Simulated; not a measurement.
## Run report: Fe$_{7}$Co, molecular dynamics (part 1 of 2)

The run: molecular dynamics of Fe$_{7}$Co (disordered cell, 24 atoms in the cell). Method and program: DFT PBEsol, scalar-relativistic, plane waves, PAW, no spin polarisation.

It belongs to a series of runs on one base structure; here: Langevin dynamics at 1930 K from the last frame before.

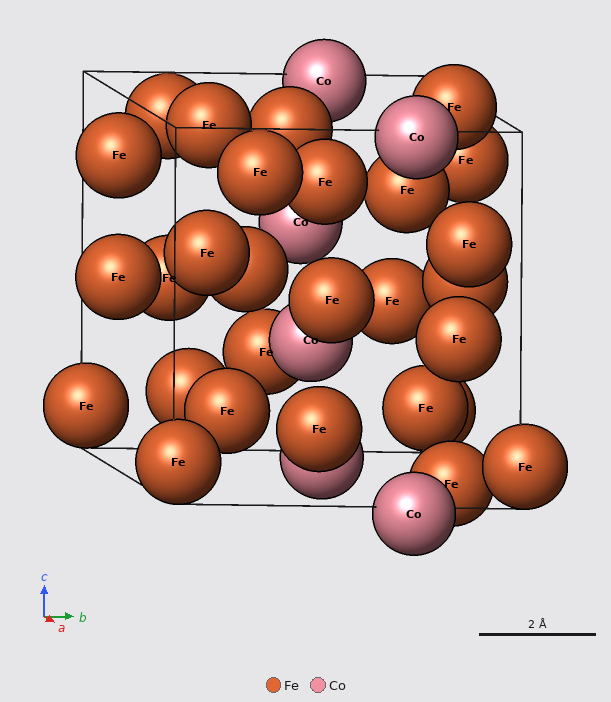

Figure 1. The input geometry (spheres-only view of the cell of the calculation, seen slightly off an axis). An atom can appear more than once, as a periodic image.

**The input**
```yaml
crystal:
  lattice:
    - [6.57111, -0.225053, 0.087582]
    - [-0.225053, 6.296561, -0.202019]
    - [0.087582, -0.202019, 6.599873]
  atoms:
    - { symbol: Fe, position: [0.9700254006, 0.2521230584, 0.8796585898] }
    - { symbol: Fe, position: [0.7224994821, 0.1661448772, 0.628041575] }
    - { symbol: Fe, position: [0.754427597, 0.5183526447, 0.5112195255] }
    - { symbol: Fe, position: [0.3583681624, 0.5000064626, 0.9060227943] }
    - { symbol: Fe, position: [0.3697901162, 0.8940535575, 0.1725364584] }
    - { symbol: Fe, position: [0.4484690216, 0.3507281622, 0.5460002731] }
    - { symbol: Fe, position: [0.0177749801, 0.0091818182, 0.1148977176] }
    - { symbol: Fe, position: [0.3946190616, 0.999127017, 0.5128885074] }
    - { symbol: Fe, position: [0.8679457084, 0.8837880436, 0.6815451954] }
    - { symbol: Fe, position: [0.2471036923, 0.0373337578, 0.814067573] }
    - { symbol: Fe, position: [0.0598236778, 0.878326247, 0.4099278054] }
    - { symbol: Fe, position: [0.7251685342, 0.5044236626, 0.8217550184] }
    - { symbol: Fe, position: [0.5424827081, 0.217528857, 0.9408902305] }
    - { symbol: Fe, position: [0.0474538421, 0.5186692642, 0.2690341627] }
    - { symbol: Fe, position: [0.6760409629, 0.9065888405, 0.4014338972] }
    - { symbol: Fe, position: [0.1341335296, 0.2155608212, 0.4744182897] }
    - { symbol: Fe, position: [0.3320482733, 0.2211378353, 0.2034450943] }
    - { symbol: Fe, position: [0.4885113008, 0.8036922742, 0.7678299461] }
    - { symbol: Fe, position: [0.6427424624, 0.5150131299, 0.1525792552] }
    - { symbol: Fe, position: [0.7003611174, 0.8817542007, 0.020862612] }
    - { symbol: Fe, position: [0.7327850829, 0.2249548243, 0.210749185] }
    - { symbol: Co, position: [0.9897030915, 0.6974952327, 0.9818135031] }
    - { symbol: Co, position: [0.0860589805, 0.6063323081, 0.6201743403] }
    - { symbol: Co, position: [0.3602149341, 0.5648012323, 0.3473831921] }
  symmetry: { detect: false }
basis:
  ecutwfc: 420
  xc_grid: 1
kpoints:
  mp_grid: { grid: [1, 1, 1], shift: [0.25, 0.25, 0.25] }
hamiltonian:
  xc: pbesol
scf:
  occupations: { method: fermi_dirac, width: 0.1663 }
  lower_state_search: "off"
  convergence: { dr2_threshold: 1.0e-05 }
output:
  forces: true
  stress: true
md:
  timestep: 3.0
  n_steps: 19
  ensemble: nvt_langevin
  friction: 0.005
  temperature: 1930.0
  initial_velocities: maxwell_boltzmann
  seed: 40570
```

Hardware: 2 threads of AMD EPYC (Zen 3), 189 GiB of memory available, shared host.

Launch command:
```bash
dft run input.yaml --threads 2 --pin off --max-ram 5120MiB --backend cpu --events-out ev --progress --plain --runs-dir out
```

**Output**
```
Warning: scf.convergence.dr2_threshold = 1e-5 eV is looser than this run's default, which is 1e-7 eV or tighter. The error in the forces grows as the threshold's square root, so leave the key out unless less accurate forces are enough
Warning: output.stress: scf.convergence.dr2_threshold = 1e-5 eV is looser than the 2.4e-9 eV advised for a printed stress (1e-10 eV for each atom of the cell: 24). What an SCF threshold leaves in a stress goes as its square root, and in the free energy as the threshold itself, and one threshold admits the most on a small cell: of the crystals measured, under no hybrid functional and no lock of the moments, on runs that ended without the residual-converged pass, on stresses that held no estimate of that error, the worst erred by over 100 MPa in a component at 1e-7 eV an atom and by under 5 at 1e-10. Set scf.convergence.dr2_threshold to 2.4e-9 eV or tighter. The threshold is an SCF's pass mark: one that does not reach it within its budget of iterations ends unconverged, or closes short of it on a stop that the run arms, and scf.convergence.dr2_threshold's page says what that costs each kind of run
band count auto-derived: 238 (N_el = 387.0; filled up to band 194; 233 by the electrons, moments and atoms)
Engine: dft, x86_64-unknown-linux-gnu
Pseudopotentials: kind: paw
Pseudopotential: Fe, paw, valence charge 16, recommended cutoff 420 eV (normal), Fe.paw
Pseudopotential: Co, paw, valence charge 17, recommended cutoff 420 eV (normal), Co.paw
Functional definition: PBEsol
  exchange = pbesol_x
  correlation = pbesol_c
Crystal: 24 atoms, lattice volume = 272.430 Å³
Basis set: ecut = 420 eV, 5321 PW (Γ)
Bands: 238, of which v1, the nominal top of the filled ones, is band 194 counted from 1 (193 counted from 0)
Symmetry: 1 space group operations
k-points: 1
Non-local potential: Fe, projectors of the file, l = 0: 3, l = 1: 2, l = 2: 3, l = 3: 1
Non-local potential: Co, projectors of the file, l = 0: 3, l = 1: 2, l = 2: 3, l = 3: 1
PAW form: soft (Blöchl's): semilocal exchange-correlation on the pseudo side does not see the compensation charge
PAW frozen core: Fe, regenerated for the run's functional, and the local potential with it (the file was generated under x = pbe(κ = 0.804, μ = 0.2195149727645171), c = pbe(β = 0.06672455060314922))
PAW frozen core: Co, regenerated for the run's functional, and the local potential with it (the file was generated under x = pbe(κ = 0.804, μ = 0.2195149727645171), c = pbe(β = 0.06672455060314922))
PAW one-centre angular grid: Fe, 590 points (default); XC on 64 Gauss nodes
PAW one-centre angular grid: Co, 590 points (default); XC on 64 Gauss nodes
Initial density: superposition of atomic densities (neutral atoms: chi_scale 0, normalization atom), corrected by the library's trained network
Initial wavefunctions: pseudopotential atomic-orbital guess
Functional: x = pbesol(κ = 0.804, μ = 0.12345679012345678), c = pbesol(β = 0.046)
SCF iter   1: F=—  HF=-108691.462491 eV  |F-HF|=—  |Δ(HF+E_count)|=         —  Δρ=2.75e-2  dr2=1.39e0  ethr=1.77e-3  ⟨swp⟩=5.0  Hψ=674  notcnv=0
preconditioner: auto → Kerker (q_TF=auto, 2.893 Å⁻¹)  [metal: Δε(μ)=0.039 eV  Ē_g=3.945 eV  σ=0.166 eV  W_gap=0.06  n_scr=102 (ndim 8)  ℏωp=31.4 eV  f_vac=0.000  D(μ)=49.51/eV (n_scr^D=860)]
SCF iter   2: F=—  HF=-108691.293482 eV  |F-HF|=—  |Δ(HF+E_count)|=   1.69e-1  Δρ=8.70e-3  dr2=1.92e-1  ethr=3.59e-4  ⟨swp⟩=3.0  Hψ=395  notcnv=0
SCF iter   3: F=—  HF=-108691.278898 eV  |F-HF|=—  |Δ(HF+E_count)|=   1.46e-2  Δρ=2.72e-3  dr2=2.54e-2  ethr=4.97e-5  ⟨swp⟩=1.0  Hψ=238  notcnv=0
SCF iter   4: F=—  HF=-108691.276848 eV  |F-HF|=—  |Δ(HF+E_count)|=   2.05e-3  Δρ=5.85e-4  dr2=1.26e-3  ethr=6.58e-6  ⟨swp⟩=1.0  Hψ=238  notcnv=0
SCF iter   5: F=—  HF=-108691.276575 eV  |F-HF|=—  |Δ(HF+E_count)|=   2.73e-4  Δρ=3.25e-4  dr2=2.16e-4  ethr=3.25e-7  ⟨swp⟩=2.0  Hψ=400  notcnv=0
SCF iter   6: F=—  HF=-108691.276529 eV  |F-HF|=—  |Δ(HF+E_count)|=   4.59e-5  Δρ=1.14e-4  dr2=2.28e-5  ethr=5.59e-8  ⟨swp⟩=2.0  Hψ=416  notcnv=0
SCF iter   7: F=-108691.276523 eV  HF=-108691.276530 eV  |F-HF|=7.33e-6  |Δ(HF+E_count)|=   1.53e-6  Δρ=4.81e-5  dr2=9.11e-6  ethr=2.58e-9  ⟨swp⟩=4.0  Hψ=849  notcnv=0
SCF 1 converged in 7 iterations: F = -108691.276523 eV  dr2 = 9.11e-6
  greatest PAW one-centre occupation: 1.000 electrons in one spin orbital (limit 2), on the Co atom at site 22 (counted from 0), in its partial waves of l = 1
md step     0: t =     0.00 fs  T =  1849.6 K  F+E_penalty+E_count = -108691.27652294 eV  E_kin = 5.737851 eV  P_inst = -4.5814 GPa  (7 SCF iters)
Initial density: handed on by an earlier stage of this run
Initial wavefunctions: those handed on with the density
iter 1 solved again at ethr=3.45e-4 eV; its pass at ethr=3.10e-3 eV (dr2=1.34e0 eV) is discarded
SCF iter   1: F=—  HF=-108691.413974 eV  |F-HF|=—  |Δ(HF+E_count)|=         —  Δρ=1.65e-2  dr2=1.33e0  ethr=3.45e-4  ⟨swp⟩=1.0  Hψ=944  notcnv=0
preconditioner: auto → Kerker (q_TF=auto, 2.893 Å⁻¹)  [metal: Δε(μ)=0.034 eV  Ē_g=3.918 eV  σ=0.166 eV  W_gap=0.05  n_scr=102 (ndim 8)  ℏωp=31.4 eV  f_vac=0.000  D(μ)=50.65/eV (n_scr^D=892)]
SCF iter   2: F=—  HF=-108691.378761 eV  |F-HF|=—  |Δ(HF+E_count)|=   3.52e-2  Δρ=8.37e-3  dr2=4.31e-1  ethr=3.43e-4  ⟨swp⟩=1.0  Hψ=238  notcnv=0
SCF iter   3: F=—  HF=-108691.356676 eV  |F-HF|=—  |Δ(HF+E_count)|=   2.21e-2  Δρ=1.73e-3  dr2=2.25e-2  ethr=1.11e-4  ⟨swp⟩=1.0  Hψ=238  notcnv=0
SCF iter   4: F=—  HF=-108691.355287 eV  |F-HF|=—  |Δ(HF+E_count)|=   1.39e-3  Δρ=6.42e-4  dr2=7.39e-4  ethr=5.81e-6  ⟨swp⟩=2.0  Hψ=239  notcnv=0
SCF iter   5: F=—  HF=-108691.355040 eV  |F-HF|=—  |Δ(HF+E_count)|=   2.47e-4  Δρ=1.82e-4  dr2=8.03e-5  ethr=1.91e-7  ⟨swp⟩=2.0  Hψ=304  notcnv=0
SCF iter   6: F=—  HF=-108691.355030 eV  |F-HF|=—  |Δ(HF+E_count)|=   1.05e-5  Δρ=8.73e-5  dr2=2.95e-5  ethr=2.58e-9  ⟨swp⟩=5.0  Hψ=852  notcnv=0
SCF iter   7: F=-108691.355020 eV  HF=-108691.355027 eV  |F-HF|=6.69e-6  |Δ(HF+E_count)|=   2.89e-6  Δρ=4.13e-5  dr2=7.44e-6  ethr=2.58e-9  ⟨swp⟩=3.0  Hψ=700  notcnv=0
SCF 2 converged in 7 iterations: F = -108691.355020 eV  dr2 = 7.44e-6
md step     1: t =     3.00 fs  T =  1924.6 K  F+E_penalty+E_count = -108691.35502025 eV  E_kin = 5.970537 eV  P_inst = -4.6378 GPa  (7 SCF iters)
[... from here on the SCF iterations and repeated set-up lines of each step are left out, up to the last step ...]
SCF 3 converged in 7 iterations: F = -108691.412402 eV  dr2 = 6.89e-6
md step     2: t =     6.00 fs  T =  1976.2 K  F+E_penalty+E_count = -108691.41240195 eV  E_kin = 6.130611 eV  P_inst = -4.6515 GPa  (7 SCF iters)
SCF 4 converged in 7 iterations: F = -108691.482312 eV  dr2 = 6.77e-6
md step     3: t =     9.00 fs  T =  1966.0 K  F+E_penalty+E_count = -108691.48231160 eV  E_kin = 6.098905 eV  P_inst = -4.7493 GPa  (7 SCF iters)
SCF 5 converged in 7 iterations: F = -108691.587997 eV  dr2 = 7.21e-6
md step     4: t =    12.00 fs  T =  2009.7 K  F+E_penalty+E_count = -108691.58799701 eV  E_kin = 6.234679 eV  P_inst = -4.8737 GPa  (7 SCF iters)
SCF 6 converged in 5 iterations: F = -108691.718385 eV  dr2 = 1.11e-6
md step     5: t =    15.00 fs  T =  2036.4 K  F+E_penalty+E_count = -108691.71838457 eV  E_kin = 6.317550 eV  P_inst = -5.0877 GPa  (5 SCF iters)
SCF 7 converged in 5 iterations: F = -108691.868360 eV  dr2 = 1.80e-6
md step     6: t =    18.00 fs  T =  2093.2 K  F+E_penalty+E_count = -108691.86835975 eV  E_kin = 6.493731 eV  P_inst = -5.2951 GPa  (5 SCF iters)
SCF 8 converged in 5 iterations: F = -108692.044878 eV  dr2 = 1.06e-6
md step     7: t =    21.00 fs  T =  2218.1 K  F+E_penalty+E_count = -108692.04487764 eV  E_kin = 6.881206 eV  P_inst = -5.4630 GPa  (5 SCF iters)
SCF 9 converged in 5 iterations: F = -108692.243160 eV  dr2 = 2.68e-6
md step     8: t =    24.00 fs  T =  2393.5 K  F+E_penalty+E_count = -108692.24316003 eV  E_kin = 7.425326 eV  P_inst = -5.5926 GPa  (5 SCF iters)
SCF 10 converged in 5 iterations: F = -108692.463748 eV  dr2 = 2.80e-6
md step     9: t =    27.00 fs  T =  2487.6 K  F+E_penalty+E_count = -108692.46374846 eV  E_kin = 7.717034 eV  P_inst = -5.8517 GPa  (5 SCF iters)
SCF 11 converged in 8 iterations: F = -108692.661930 eV  dr2 = 2.01e-6
md step    10: t =    30.00 fs  T =  2583.4 K  F+E_penalty+E_count = -108692.66192956 eV  E_kin = 8.014394 eV  P_inst = -6.0663 GPa  (8 SCF iters)
SCF 12 converged in 5 iterations: F = -108692.808484 eV  dr2 = 1.30e-6
md step    11: t =    33.00 fs  T =  2547.2 K  F+E_penalty+E_count = -108692.80848407 eV  E_kin = 7.901902 eV  P_inst = -6.3386 GPa  (5 SCF iters)
SCF 13 converged in 5 iterations: F = -108692.906120 eV  dr2 = 3.21e-6
md step    12: t =    36.00 fs  T =  2648.3 K  F+E_penalty+E_count = -108692.90612028 eV  E_kin = 8.215513 eV  P_inst = -6.3535 GPa  (5 SCF iters)
SCF 14 converged in 5 iterations: F = -108692.935733 eV  dr2 = 1.84e-6
md step    13: t =    39.00 fs  T =  2485.7 K  F+E_penalty+E_count = -108692.93573309 eV  E_kin = 7.711172 eV  P_inst = -6.5477 GPa  (5 SCF iters)
SCF 15 converged in 5 iterations: F = -108692.896248 eV  dr2 = 2.90e-6
md step    14: t =    42.00 fs  T =  2449.8 K  F+E_penalty+E_count = -108692.89624753 eV  E_kin = 7.599747 eV  P_inst = -6.4231 GPa  (5 SCF iters)
SCF 16 converged in 5 iterations: F = -108692.774916 eV  dr2 = 2.99e-6
md step    15: t =    45.00 fs  T =  2378.4 K  F+E_penalty+E_count = -108692.77491582 eV  E_kin = 7.378413 eV  P_inst = -6.1437 GPa  (5 SCF iters)
SCF 17 converged in 5 iterations: F = -108692.597633 eV  dr2 = 1.78e-6
md step    16: t =    48.00 fs  T =  2339.8 K  F+E_penalty+E_count = -108692.59763339 eV  E_kin = 7.258775 eV  P_inst = -5.6776 GPa  (5 SCF iters)
SCF 18 converged in 5 iterations: F = -108692.407874 eV  dr2 = 7.01e-6
md step    17: t =    51.00 fs  T =  2220.9 K  F+E_penalty+E_count = -108692.40787449 eV  E_kin = 6.889751 eV  P_inst = -5.2751 GPa  (5 SCF iters)
SCF 19 converged in 5 iterations: F = -108692.252224 eV  dr2 = 6.55e-6
md step    18: t =    54.00 fs  T =  2087.8 K  F+E_penalty+E_count = -108692.25222408 eV  E_kin = 6.476966 eV  P_inst = -5.0038 GPa  (5 SCF iters)
iter 1 solved again at ethr=2.10e-4 eV; its pass at ethr=3.10e-3 eV (dr2=8.14e-1 eV) is discarded
SCF iter   1: F=—  HF=-108692.175174 eV  |F-HF|=—  |Δ(HF+E_count)|=         —  Δρ=1.45e-2  dr2=8.01e-1  ethr=2.10e-4  ⟨swp⟩=1.0  Hψ=944  notcnv=0
preconditioner: auto → Kerker (q_TF=auto, 2.893 Å⁻¹)  [metal: Δε(μ)=0.026 eV  Ē_g=3.930 eV  σ=0.166 eV  W_gap=0.04  n_scr=102 (ndim 8)  ℏωp=31.4 eV  f_vac=0.000  D(μ)=48.49/eV (n_scr^D=828)]
SCF iter   2: F=—  HF=-108692.145983 eV  |F-HF|=—  |Δ(HF+E_count)|=   2.92e-2  Δρ=7.23e-3  dr2=2.51e-1  ethr=2.07e-4  ⟨swp⟩=1.0  Hψ=238  notcnv=0
SCF iter   3: F=—  HF=-108692.130739 eV  |F-HF|=—  |Δ(HF+E_count)|=   1.52e-2  Δρ=1.45e-3  dr2=1.27e-2  ethr=6.48e-5  ⟨swp⟩=1.0  Hψ=238  notcnv=0
SCF iter   4: F=—  HF=-108692.129455 eV  |F-HF|=—  |Δ(HF+E_count)|=   1.28e-3  Δρ=5.56e-4  dr2=7.00e-4  ethr=3.27e-6  ⟨swp⟩=1.0  Hψ=238  notcnv=0
SCF iter   5: F=—  HF=-108692.129348 eV  |F-HF|=—  |Δ(HF+E_count)|=   1.07e-4  Δρ=1.74e-4  dr2=8.05e-5  ethr=1.81e-7  ⟨swp⟩=2.0  Hψ=311  notcnv=0
SCF iter   6: F=—  HF=-108692.129339 eV  |F-HF|=—  |Δ(HF+E_count)|=   8.88e-6  Δρ=8.62e-5  dr2=2.15e-5  ethr=2.58e-9  ⟨swp⟩=4.0  Hψ=850  notcnv=0
SCF iter   7: F=-108692.129332 eV  HF=-108692.129336 eV  |F-HF|=4.29e-6  |Δ(HF+E_count)|=   2.82e-6  Δρ=3.53e-5  dr2=5.03e-6  ethr=2.58e-9  ⟨swp⟩=4.0  Hψ=659  notcnv=0
SCF 20 converged in 7 iterations: F = -108692.129332 eV  dr2 = 5.03e-6
md step    19: t =    57.00 fs  T =  2044.4 K  F+E_penalty+E_count = -108692.12933161 eV  E_kin = 6.342308 eV  P_inst = -4.7326 GPa  (7 SCF iters)
```

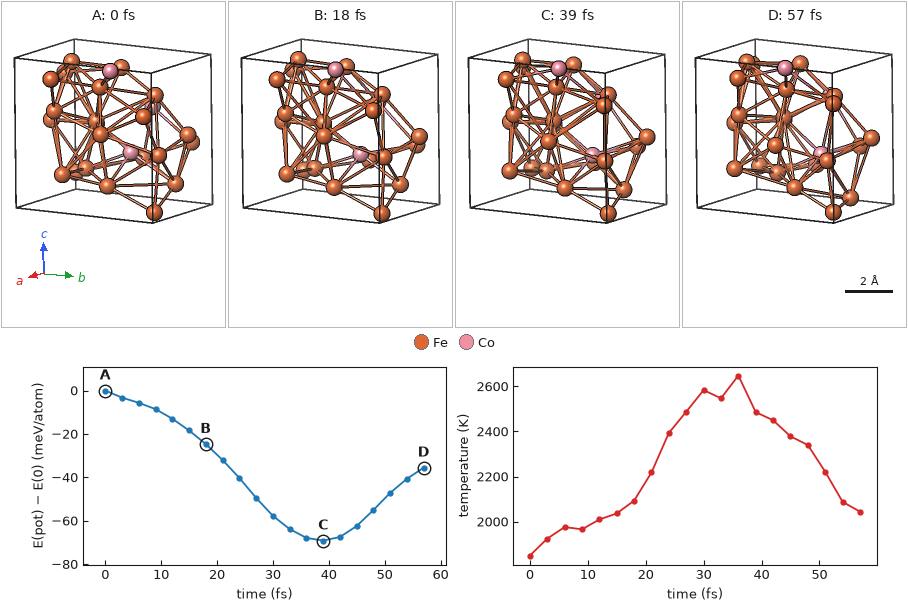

Figure 2. Frames of the molecular dynamics (ball-and-stick, simulation cell, seen slightly off an axis) above the curves, on which the letters mark them. The trajectory kept here has 20 frames over 57 fs. The temperature starts at 1850 K, ranges from 1850 to 2648 K and averages 2379 K over the second half. The potential energy ends 35.5 meV/atom below its first value. With the common drift removed, the root-mean-square displacement is 0.47 Å.

```
SCF converged after 7 iterations
Free energy (F): -108692.129332 eV
Harris-Foulkes:  -108692.129336 eV  (|F-HF|=4.29e-6)
Internal energy: -108687.718627 eV  (E = F + TS)
E sigma→0 (E₀):  -108689.923979 eV
Entropy (-TS):   -4.410705 eV (-183.779 meV/atom)
Fermi energy:    18.356580 eV
--- Per-component energies (eV) ---
  E_band       = -5323.412565
  E_kinetic    = 8815.150653
  E_local      = -55498.766816  (includes V_loc(G=0)·N_el)
  E_nonlocal   = 5925.020381
  E_hartree    = 23465.673277
  E_xc         = -2949.848397
  E_vxc        = -3816.602190  (∫ρ·V_xc dr)
  E_paw        = -32454.273505  (= ΣΔE_a)
  E_vpaw       = -7679.566611  (= ΣTr[D̂ρ^β])
  E_aug_tail   = 0.017752  (compensation charges beyond the density's cutoff)
  E_ewald      = -55995.020465
  E_core_change = 4.328493  (= ΣΔE_core)
  E_smearing   = -4.410705  (= −TS)
  E_closure    = -0.000000  (closes the sum)
  Σ components = -108692.129332   (vs F -108692.129332, Δ=0.00e0)
```

Timing: the PBEsol dynamics run behind this (24 atoms in its input) took 6.3 min of wall time on 2 threads of AMD EPYC (Zen 3). The machine was shared, and the program was a development build.
